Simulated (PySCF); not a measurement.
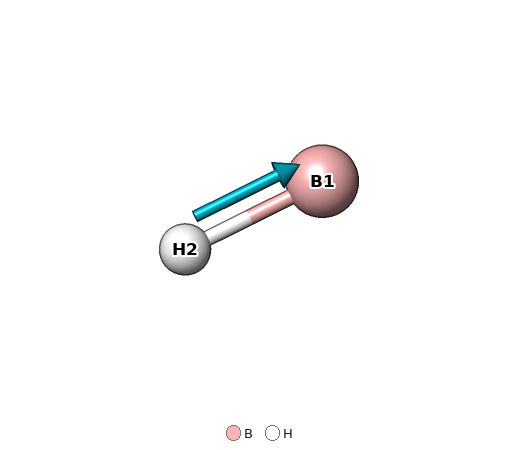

The arrows show one normal mode. Harmonic vibrations computed with RKS-based B3LYP, B def2-TZVP, H def2-TZVP; non-relativistic; density fitting (PySCF 2.14.0) at a stationary point of the same level.

### What kind of motion is it?

Mostly B–H stretching.

### At what wavenumber does it lie?

2353 cm⁻¹, symmetry σ+ in C∞v, infrared intensity 407 km/mol; it is mode 1 of 1 counted from the lowest.

Run time: the PySCF run behind this (2 atoms in its input) took 1.7 s (wall time) on 2 threads of Arm Neoverse V1. The host was shared, so the time is rough.
